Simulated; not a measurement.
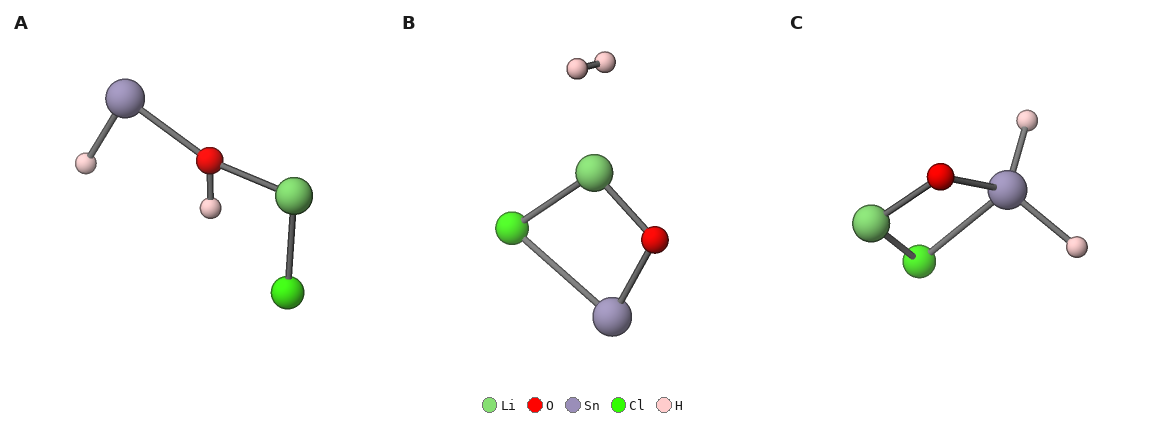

3 stationary structures of one formula. Geometries: PBE-D4/def2-SVP. Electronic energies: PBE-D4/def2-SVP, without zero-point energy. No frequency run is at hand to confirm each as a minimum.

### Rank them by energy, lowest first.

B is lowest; A lies 0.294 eV above it (Cs), C lies 0.827 eV above it (Cs).

Run times: 3 timed runs behind this (inputs of 6 atoms) took 12 to 56 s of wall time each, on 2 threads of Arm Neoverse V1. The hosts were shared, and the program was a development build.
